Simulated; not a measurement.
# Arsenene bilayer: how its atoms lie

Arsenene bilayer; a = 3.669 Å in the plane. The atoms were relaxed with PBE with D3(BJ) dispersion.

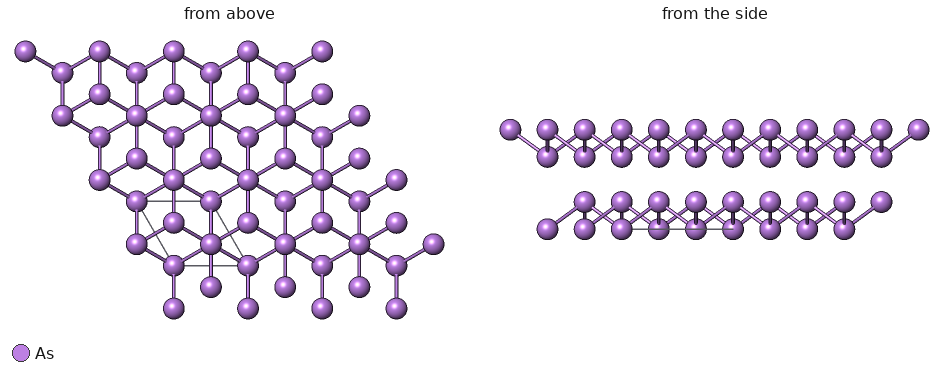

Two layers lie on one another. The gap between them, from the highest nuclei of one to the lowest of the next, measures 2.23 Å, and no bonds cross it. The closest atoms on its two sides are 3.08 Å apart. Each As has three As neighbours, 2.51 Å away.

Measured cost: 48 s on 4 threads of Arm Neoverse V1, shared host (relaxation of atoms, PBE-D3(BJ), As, 4 atoms, charge -0.023319, k-mesh 18×18×1, cutoff 420 eV).
